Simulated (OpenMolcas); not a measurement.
# C2H4N2O2 (oxamide): a chain of runs

Wanted: a single-point energy (HF/ANO-RCC-MB), then the energy (CASSCF(6,6)/ANO-RCC-VDZ), then a single-point energy (CASPT2(6,6)/ANO-RCC-VDZ) of C2H4N2O2 (oxamide). 

The results are computed with OpenMolcas 26.06.

### 1 The structure to begin with

The species is C2H4N2O2 (10 atoms), meant as a singlet with charge 0. SMILES: `NC(=O)C(N)=O`. Geometry: relaxed at GFN2-xTB. This is one conformer, not always the lowest.

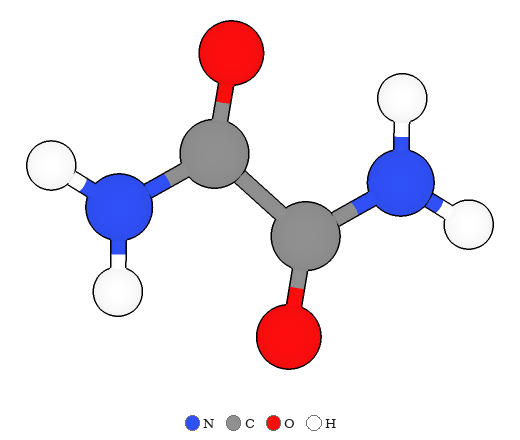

The structure, seen from a chosen angle (nitrogen blue, carbon grey, oxygen red, hydrogen white).

### 2 A single-point energy at HF/ANO-RCC-MB (DKH2) (run 1)

input.xyz reads:

```xyz
10

N     -0.146100    -1.754690    -0.203660
C      0.491840    -0.584130    -0.100450
O      1.692690    -0.409530    -0.149970
C     -0.491210     0.584020     0.098000
N      0.146250     1.754140     0.207870
O     -1.692370     0.409430     0.142920
H      0.351620    -2.617950    -0.338500
H     -1.153370    -1.741480    -0.144580
H     -0.352950     2.617210     0.339800
H      1.153580     1.742960     0.148560
```

step1.inp reads:

```
>>> EXPORT MOLCAS_PRINT=2

&gateway
 coord
 input.xyz
 basis
 ANO-RCC-MB
 group
 NoSym

&seward

&scf
 prorbitals
 0
```

Command:

```
$ export MOLCAS_MEM=1860
$ pymolcas step1.inp > step1.log
```

Log:

```text
--- Start Module: gateway ---
[...]
--- Stop Module: gateway /rc=_RC_ALL_IS_WELL_ ---
--- Start Module: seward ---
[...]
      Basis functions           34
--- Stop Module: seward /rc=_RC_ALL_IS_WELL_ ---
[...]
--- Start Module: scf ---
[...]
       Convergence after  12 Iterations
[...]
::    Total SCF energy                               -336.4784952111
[...]
      Total spin, S                                     0.0000000000
[...]
      Total electronic charge=   46.000000
      Total            charge=   -0.000000
[...]
      Dipole Moment (debye):
      Origin of the operator (angstrom)=    0.0002   -0.0001   -0.0009
                   X= -7.7249E-04               Y=  3.3344E-03               Z=  4.4932E-03           Total=  5.6484E-03
      Quadrupole Moment (debye*angstrom):
[...]
--- Stop Module: scf /rc=_RC_ALL_IS_WELL_ ---
[...]
```

It took 4.5 s on 1 thread of Arm Neoverse V1, shared host; peak memory 0.39 GiB.

### 3 The energy at CASSCF(6,6)/ANO-RCC-VDZ (DKH2) (run 2)

input.xyz is that of step 2.

step2.inp reads:

```
&GATEWAY
Coord=input.xyz
Basis=ANO-RCC-MB
Group=NoSym
&SEWARD
&RASSCF
FileOrb=$CurrDir/step1.ScfOrb
Spin=1
Nactel=6 0 0
Inactive=20
Ras2=6
OrbListing=Nothing
>>> COPY $Project.RunFile RUNFIL1
>>> COPY $Project.RasOrb INPORB
&GATEWAY
Coord=input.xyz
Basis=ANO-RCC-VDZ
Group=NoSym
&SEWARD
>>> COPY $Project.RunFile RUNFIL2
&EXPBAS
&RASSCF
FileOrb=$Project.ExpOrb
Spin=1
Nactel=6 0 0
Inactive=20
Ras2=6
OrbListing=Nothing
OrbAppear=Compact
```

Command:

```
$ export MOLCAS_MEM=1860
$ pymolcas step2.inp > step2.log
```

Log:

```text
--- Start Module: gateway ---
[...]
--- Stop Module: gateway /rc=_RC_ALL_IS_WELL_ ---
[...]
      Basis functions           34
[...]
      Number of active orbitals                  6
[...]
      Spin quantum number                      0.0
[...]
      Active orbitals                            6
[...]
      Number of CSFs                           175
[...]
      Number of root(s) required                 1
[...]
      Convergence after 15 iterations
[...]
      printout of CI-coefficients larger than  0.05 for root  1
      energy=    -336.560633
      conf/sym  111111     Coeff  Weight
             1  222000  -0.95064 0.90373
            11  220200   0.11351 0.01288
            13  220020   0.07265 0.00528
            24  u2dud0  -0.19475 0.03793
            34  202002   0.08555 0.00732
            41  022200   0.14685 0.02157
[...]
      Natural orbitals and occupation numbers for root  1
      sym 1:   1.902339   1.980294   1.919770   0.112991   0.065610   0.018996
      ************************************************************************************************************************
      *                                                    Final results                                                     *
[...]
::    RASSCF root number  1 Total energy:   -336.56063313
[...]
      Basis functions           62
[...]
--- Start Module: expbas ---
[...]
--- Stop Module: expbas /rc=_RC_ALL_IS_WELL_ ---
--- Start Module: rasscf ---
[...]
      Convergence after 15 iterations
[...]
      Natural orbitals and occupation numbers for root  1
      sym 1:   1.927344   1.980233   1.935779   0.084827   0.052615   0.019202
      ************************************************************************************************************************
      *                                                    Final results                                                     *
[...]
::    RASSCF root number  1 Total energy:   -336.92897766
[...]
      Total electronic charge=   46.000000
      Total            charge=   -0.000000
[...]
      Dipole Moment (debye):
      Origin of the operator (angstrom)=    0.0002   -0.0001   -0.0009
                   X= -4.9439E-04               Y=  3.6940E-03               Z=  8.1134E-04           Total=  3.8142E-03
      Quadrupole Moment (debye*angstrom):
[...]
--- Stop Module: rasscf /rc=_RC_ALL_IS_WELL_ ---
[...]
```

It took 11 s on 1 thread of Arm Neoverse V1, shared host; peak memory 0.41 GiB.

### 4 A single-point energy at CASPT2(6,6)/ANO-RCC-VDZ (DKH2, ipea shift 0.25 Eh, pt2 variant SS) (run 3)

input.xyz is that of step 3.

step3.inp reads:

```
* C2H4N2O2 CASPT2

&GATEWAY
 COORD
 input.xyz
 BASIS
 ANO-RCC-VDZ
 GROUP
 NoSym

&SEWARD

&RASSCF
 FILEORB
 $CurrDir/step2.RasOrb
 SPIN
 1
 NACTEL
 6 0 0
 INACTIVE
 20
 RAS2
 6
 ORBLISTING
 Nothing
 ORBAPPEAR
 Compact

&CASPT2
 IMAGINARY
 0.2
```

Command:

```
$ export MOLCAS_MEM=1860
$ pymolcas step3.inp > step3.log
```

Log:

```text
--- Start Module: gateway ---
[...]
--- Stop Module: gateway /rc=_RC_ALL_IS_WELL_ ---
[...]
      Basis functions           62
[...]
--- Start Module: rasscf ---
[...]
      Number of active orbitals                  6
[...]
      Spin quantum number                      0.0
[...]
      Active orbitals                            6
[...]
      Number of CSFs                           175
[...]
      Number of root(s) required                 1
[...]
      Convergence after  4 iterations
[...]
      printout of CI-coefficients larger than  0.05 for root  1
      energy=    -336.928978
      conf/sym  111111     Coeff  Weight
             1  222000  -0.96092 0.92337
            11  220200   0.10354 0.01072
            13  220020   0.06619 0.00438
            24  u2dud0  -0.17380 0.03021
            34  202002   0.09004 0.00811
            41  022200   0.12063 0.01455
[...]
      Natural orbitals and occupation numbers for root  1
      sym 1:   1.927333   1.980233   1.935772   0.084839   0.052621   0.019202
      ************************************************************************************************************************
      *                                                    Final results                                                     *
[...]
::    RASSCF root number  1 Total energy:   -336.92897767
[...]
      Total electronic charge=   46.000000
      Total            charge=   -0.000000
[...]
      Dipole Moment (debye):
      Origin of the operator (angstrom)=    0.0002   -0.0001   -0.0009
                   X= -4.9463E-04               Y=  3.6940E-03               Z=  8.1167E-04           Total=  3.8143E-03
      Quadrupole Moment (debye*angstrom):
[...]
--- Stop Module: rasscf /rc=_RC_ALL_IS_WELL_ ---
[...]
--- Start Module: caspt2 ---
[...]
      E2 (Variational):          -0.5537660894
      Total energy:            -337.4827437585
[...]
      Reference weight:           0.83898
[...]
::    CASPT2 Root  1     Total energy:   -337.48274376
[...]
--- Stop Module: caspt2 /rc=_RC_ALL_IS_WELL_ ---
[...]
```

Run time: 6.6 s. Hardware: 1 thread of Arm Neoverse V1, shared host; peak memory 0.41 GiB.

### 5 What came out

```
                                                      quantity          value
                            run 1, HF/ANO-RCC-MB: total energy  -336.47850 Eh
                           run 1, HF/ANO-RCC-MB: dipole moment         0.01 D
                             run 1, HF/ANO-RCC-MB: HOMO energy      -12.16 eV
                             run 1, HF/ANO-RCC-MB: LUMO energy        2.58 eV
                           run 1, HF/ANO-RCC-MB: HOMO–LUMO gap       14.74 eV
                  run 2, CASSCF(6,6)/ANO-RCC-VDZ: total energy  -336.92898 Eh
run 2, CASSCF(6,6)/ANO-RCC-VDZ: dipole moment (CASSCF density)         0.00 D
                  run 3, CASPT2(6,6)/ANO-RCC-VDZ: total energy  -337.48274 Eh
run 3, CASPT2(6,6)/ANO-RCC-VDZ: dipole moment (CASSCF density)         0.00 D
```

Mulliken charges (run 1, HF/ANO-RCC-MB) run from -0.56 on N1 to +0.40 on C2. Mulliken charges (run 2, CASSCF(6,6)/ANO-RCC-VDZ) run from -0.70 on N5 to +0.54 on C2. Mulliken charges (run 3, CASPT2(6,6)/ANO-RCC-VDZ) of the CASSCF density run from -0.70 on N5 to +0.54 on C4.
